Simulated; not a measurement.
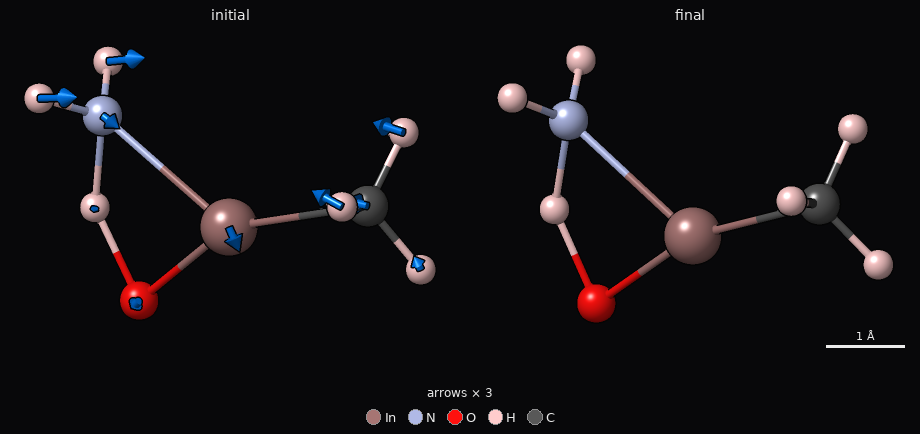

The structure of CH₆InNO before (left) and after (right) a constrained relaxation, at one scale. The blue arrows give the displacements, 3 times their true length.

Style: ball-and-stick. Shown at a tilt.

The reaction that was planned forms N2–H4 and breaks In1–N2, O3–H4 (atoms numbered from 1 in input order).

Level of theory: RKS PBE0-D4/def2-SVP. Settings: held fixed: the distance between atoms 2 (N) and 4 (H), the distance between atoms 1 (In) and 2 (N), the distance between atoms 3 (O) and 4 (H), counting from 1; force threshold 0.04 eV/Å; at most 150 steps.

Q: What changed between the two?

A: The energy falls by 16.1 kJ/mol in 3 geometry steps. Largest force component left free by the constraints: 1.9 eV/Å at the start, 0.037 eV/Å at the end. The largest move after the best rigid fit is that of an H atom, 0.22 Å. Largest moves by element: H 0.22 Å, C 0.13 Å, In 0.13 Å, N 0.10 Å, O 0.08 Å. Near-neighbour distances that change, for instance: C–In 2.254 → 2.125 Å, In–O 1.894 → 1.931 Å, C–H 1.084 → 1.098 Å, H–N 1.015 → 1.020 Å. Bond angles that change, for instance: O–In–C 155.5° → 163.5°, N–In–C 131.1° → 124.4°, H–N–H 110.9° → 115.4°.

Run time: a run of the PBE0-D4/def2-SVP calculation behind this (10 atoms in its input) took 8 s (wall time) on 4 threads of Arm Neoverse V1. Launch command: `dft run in.yaml --threads 4 --pin off --events-out ev --progress --plain --max-ram 9574MiB`. The host was shared with other jobs. The program was a development build.
